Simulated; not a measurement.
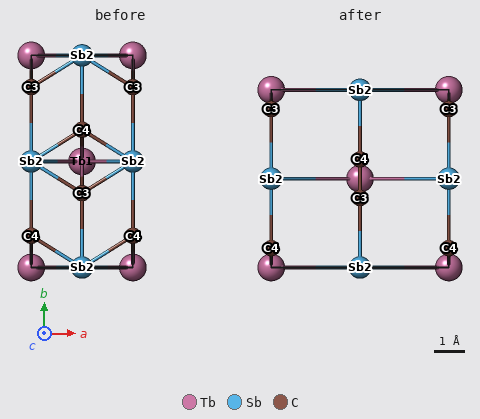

The structure of a crystal of TbSbC2 (a generated structure, set up in Cmmm) (coarse preliminary run) before (left) and after (right) a relaxation, at one scale.

The picture is a ball-and-stick view of the conventional cell (2 times the calculation's cell), seen along the c axis. Lengths and directions refer to the drawn axes.

Computed with DFT PBE, scalar-relativistic, plane waves, PAW; 4f electrons in the core of a trivalent norm-conserving potential.

The input:
```yaml
crystal:
  lattice:
    - [1.72799894, -3.60628961, 0.0]
    - [1.72799894, 3.60628961, 0.0]
    - [0.0, 0.0, 6.82256936]
  atoms:
    - { symbol: Tb, position: [0.0, 0.0, 0.5] }
    - { symbol: Sb, position: [0.5, 0.5, 0.0] }
    - { symbol: C, position: [0.14959202, 0.85040798, 0.0] }
    - { symbol: C, position: [0.85040798, 0.14959202, 0.0] }
basis:
  ecutwfc: 690
kpoints:
  mp_grid: { grid: [6, 6, 4] }
hamiltonian:
  xc: pbe
  pseudopotentials:
    kind: paw
    paw: { Tb: "pseudopotentials/pbe/nc/lanthanide_3plus/Tb.nc.paw" }
scf:
  occupations: { method: gaussian, width: 0.1 }
  lower_state_search: "off"
output:
  forces: true
  stress: true
  eigenvalues: true
relax:
  adjacent_minimum: "off"
  f_tol: 0.04
  max_steps: 70
  cell: { stress_tol: 0.4 }
```

Run as
```bash
dft run input.yaml --threads 1 --pin off --max-ram 2560MiB --backend cpu --events-out ev --progress --plain --runs-dir out
```

**Summarise the run.**

The largest moves relative to the cell, 0.25 Å, are those of C3 and C4. C3 goes along +b. Tb and Sb stay in place. Cell: a 3.456 → 6.037 Å (+74.7 %), b 7.213 → 6.041 Å (−16.2 %), c 6.823 → 4.715 Å (−30.9 %). Volume +1.1 %. Near-neighbour distances that change, for instance: Tb1–Tb1 3.456 → 6.037 Å, Tb1–Sb2 4.964 → 3.832 Å, Tb1–C3 3.578 → 2.447 Å, Sb2–C3 2.037 → 3.089 Å. New bonds form, among them: C3–C4 (2.16 → 1.31 Å). Bonds break, among them: Sb2–C3 (2.04 → 3.09 Å), Sb2–C4 (2.04 → 3.09 Å). Bond angles that change, for instance: Sb2–Tb1–Sb2 126.3° → 76.0°, Tb1–Sb2–Tb1 126.3° → 76.0°. The space group stays Cmmm (No. 65). The energy falls by 1847 meV per atom in 29 accepted moves (32 points after the start). Largest force component: 2.9 eV/Å at the start, 0.021 eV/Å at the end. Pressure: 10.98 GPa at the start and 0.20 GPa at the end. The line search rejected the trial step at point 17 of the run. The SCF was repeated twice at an unchanged geometry on a basis and grid sized afresh for the cell, which shifted the energy by 55.6 meV per atom at most. Cost: 6.9 min on 1 thread of Intel(R) Xeon(R) Processor @ 2.70GHz (shared host), peak memory 0.5 GiB.

Limits of the set-up: layers or molecules are held without a dispersion correction, so their spacing is unreliable.
